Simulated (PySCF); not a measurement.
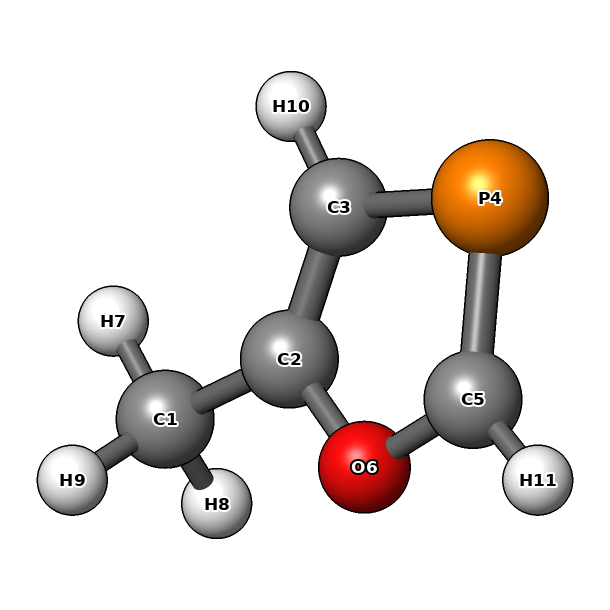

The thickness of each stick grows with its Mayer bond order. Computed geometry: GFN2-xTB optimisation. No frequency run is at hand to confirm it as a minimum. Level of theory: PBE0/pcSseg-1 (PySCF 2.14.0).

List the Mayer bond orders of C1–C2, C1–H7, C1–H8, C2–C3, C2–O6, C3–P4, C3–H10, P4–C5, C5–O6, C5–H11 (one bond of each equivalent set).

```tsv
bond	Mayer order	length (Å)
C1–C2	1.07	1.490
C1–H7	0.96	1.085
C1–H8	0.94	1.089
C2–C3	1.57	1.359
C2–O6	1.05	1.340
C3–P4	1.15	1.766
C3–H10	0.97	1.074
P4–C5	1.56	1.706
C5–O6	1.08	1.339
C5–H11	0.96	1.076
```

The geometry is semi-empirical. Around P such bond lengths and angles can be off by a tenth of an ångström or more and by several degrees, and values that hang on the shape move with them.

The PBE0/pcSseg-1 NMR shielding run behind this (11 atoms in its input) took 24 s of wall time on one thread of Arm Neoverse N1, with a peak memory of 0.65 GiB. The host was shared with other jobs, which can slow a run.
